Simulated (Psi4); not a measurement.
**GeF2 (SMILES [F][Ge][F]): HSE06/def2-TZVPP**

What is the vertical singlet–triplet gap of GeF2 at HSE06/def2-TZVPP? 

Program for the calculation: Psi4 1.11.

**1. The structure to begin with**

GeF2: 3 atoms, total charge 0, spin state singlet. As SMILES, `[F][Ge][F]`. The coordinates come from a PBE0-D4/def2-TZVP relaxation.

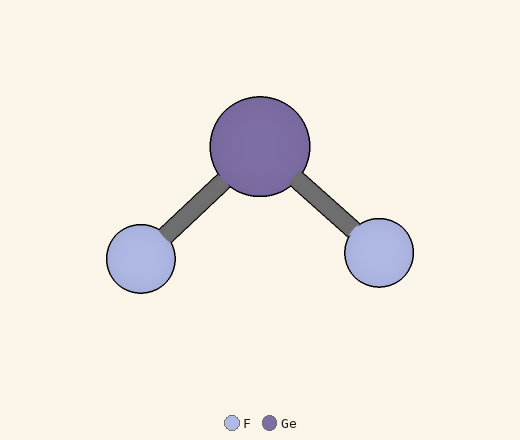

The structure, seen from a chosen angle (fluorine light blue, germanium purple).

**2. The energy at HSE06/def2-TZVPP**

File f2ge.dat:

```
memory 1600 MB

molecule {
  0 1
  F     -0.675900    -1.101800    -0.497500
  Ge     0.637500    -0.295200     0.320200
  F      0.027600     1.332100     0.164100
  symmetry c1
}

set {
  basis                def2-TZVPP
  puream               true
  e_convergence        1e-09
  d_convergence        1e-08
  scf_type             pk
  dft_radial_points    99
  dft_spherical_points 590
}

energy_value, wavefunction = energy('hse06', return_wfn=True)
oeprop(wavefunction, 'QUADRUPOLE', 'DIPOLE', 'MAYER_INDICES')
```

Command:

```bash
$ psi4 f2ge.dat f2ge.out -n 1
```

f2ge.out:

```text
[...]
  Running in c1 symmetry.
[...]
  Nuclear repulsion =  191.062717603408373
[...]
  Multiplicity = 1
[...]
  Nalpha       = 25
  Nbeta        = 25
[...]
    Number of basis functions: 110
[...]
   @RKS iter   1: -2275.16918917290786   -2.45165e+00   2.64777e-02 ADIIS/DIIS
[...]
   @RKS iter  11: -2276.42158693924330   -1.54614e-11   5.10837e-09 DIIS
[...]
    Orbital Energies [Eh]
    ---------------------
    Doubly Occupied:
       1A   -399.150526     2A    -49.956045     3A    -44.431220
       4A    -44.428973     5A    -44.428124     6A    -24.734961
       7A    -24.734945     8A     -6.327768     9A     -4.483823
      10A     -4.478019    11A     -4.474771    12A     -1.288262
      13A     -1.284451    14A     -1.275588    15A     -1.272649
      16A     -1.267996    17A     -1.175204    18A     -1.146480
      19A     -0.555630    20A     -0.459559    21A     -0.433615
      22A     -0.432421    23A     -0.408208    24A     -0.395822
      25A     -0.314564
[...]
  @RKS Final Energy: -2276.42158693924330
   => Energetics <=
    Nuclear Repulsion Energy =            191.0627176034083732
    One-Electron Energy =               -3554.5869621020492559
    Two-Electron Energy =                1163.0811542532744625
    DFT Exchange-Correlation Energy =     -75.9784966938766786
    Empirical Dispersion Energy =           0.0000000000000000
    VV10 Nonlocal Energy =                  0.0000000000000000
    Total Energy =                      -2276.4215869392428431
[...]
 Multipole Moments:
 ------------------------------------------------------------------------------------
     Multipole            Electronic (a.u.)      Nuclear  (a.u.)        Total (a.u.)
 ------------------------------------------------------------------------------------
 L = 1.  Multiply by 2.5417464519 to convert [e a0] to [Debye]
 Dipole X            :          3.0038782           -2.0857990            0.9180792
 Dipole Y            :         -1.1499060            0.7983941           -0.3515119
 Dipole Z            :         -0.0000000            0.0000000           -0.0000000
 Magnitude           :                                                    0.9830718
 L = 2.  Multiply by 1.3450342976 to convert [e a0^2] to [Debye ang]
 Quadrupole XX       :        -82.8667484           61.8957661          -20.9709823
 Quadrupole XY       :        -19.0772044           18.4794557           -0.5977486
[...]
```

Run time: 29 s. Hardware: 1 thread of Intel Xeon Platinum 8259CL at 2.50GHz (Skylake/Cascade Lake), shared host; peak memory 0.69 GiB.

**3. The triplet: energy and gradient at UHSE06/def2-TZVPP**

File f2ge.inp:

```
memory 1600 mb

molecule mol {
  0 3
  F     -0.675900    -1.101800    -0.497500
  Ge     0.637500    -0.295200     0.320200
  F      0.027600     1.332100     0.164100
  symmetry c1
}

set globals {
  basis def2-TZVPP
  reference uks
  puream true
  e_convergence 1e-09
  d_convergence 1e-08
  scf_type pk
  dft_radial_points 99
  dft_spherical_points 590
  maxiter 200
}

gradient('hse06')
```

Command:

```bash
$ psi4 f2ge.inp f2ge.out -n 1
```

f2ge.out:

```text
[...]
  Running in c1 symmetry.
[...]
  Nuclear repulsion =  191.062717603408373
[...]
  Multiplicity = 3
[...]
  Nalpha       = 26
  Nbeta        = 24
[...]
    Number of basis functions: 110
[...]
   @UKS iter   1: -2274.93199615239610   -2.21445e+00   2.69399e-02 ADIIS/DIIS
[...]
   @UKS iter  13: -2276.28782102905734   -7.27596e-12   9.06751e-09 DIIS
[...]
   @S^2 Observed:                2.003123382E+00
[...]
    Orbital Energies [Eh]
    ---------------------
    Alpha Occupied:
       1A   -399.170629     2A    -49.975271     3A    -44.449409
       4A    -44.449326     5A    -44.448697     6A    -24.764284
       7A    -24.764273     8A     -6.350332     9A     -4.503389
      10A     -4.501626    11A     -4.501232    12A     -1.316391
      13A     -1.302416    14A     -1.296837    15A     -1.294956
      16A     -1.293827    17A     -1.201162    18A     -1.174595
      19A     -0.588438    20A     -0.492535    21A     -0.457890
      22A     -0.456409    23A     -0.433275    24A     -0.417371
      25A     -0.374455    26A     -0.187164
    Alpha Virtual:
[...]
  @UKS Final Energy: -2276.28782102905734
   => Energetics <=
    Nuclear Repulsion Energy =            191.0627176034083732
    One-Electron Energy =               -3553.4969409200593873
    Two-Electron Energy =                1162.1055395770511041
    DFT Exchange-Correlation Energy =     -75.9591372894575443
    Empirical Dispersion Energy =           0.0000000000000000
    VV10 Nonlocal Energy =                  0.0000000000000000
    Total Energy =                      -2276.2878210290573406
[...]
 Multipole Moments:
 ------------------------------------------------------------------------------------
     Multipole            Electronic (a.u.)      Nuclear  (a.u.)        Total (a.u.)
 ------------------------------------------------------------------------------------
 L = 1.  Multiply by 2.5417464519 to convert [e a0] to [Debye]
 Dipole X            :          3.0440936           -2.0857990            0.9582946
 Dipole Y            :         -1.1652666            0.7983941           -0.3668725
 Dipole Z            :          0.0000000            0.0000000            0.0000000
 Magnitude           :                                                    1.0261208
[...]
  -Total Gradient:
     Atom            X                  Y                   Z
    ------   -----------------  -----------------  -----------------
       1       -0.006414294773     0.010248920404     0.000000000000
       2        0.017946765053    -0.006890355037    -0.000000000000
       3       -0.011627022685    -0.003322262585    -0.000000000000
[...]
```

It took 66 s on 1 thread of Intel Xeon Platinum 8259CL at 2.50GHz (Skylake/Cascade Lake), shared host; peak memory 0.68 GiB.

**4. What came out**

At HSE06/def2-TZVPP:

```
                                        quantity           value
                           singlet: total energy  -2276.42159 Eh
                          singlet: dipole moment          2.50 D
                            singlet: HOMO energy        -8.56 eV
                            singlet: LUMO energy        -3.00 eV
                          singlet: HOMO–LUMO gap         5.56 eV
                           triplet: total energy  -2276.28782 Eh
                          triplet: dipole moment          2.61 D
     triplet: HOMO energy (highest over α and β)        -5.09 eV
                                   triplet: ⟨S²⟩           2.003
               triplet: largest force on an atom      0.989 eV/Å
vertical energy of the triplet above the singlet        3.640 eV
```

At this shape the triplet lies 3.64 eV (84 kcal/mol) above the singlet.
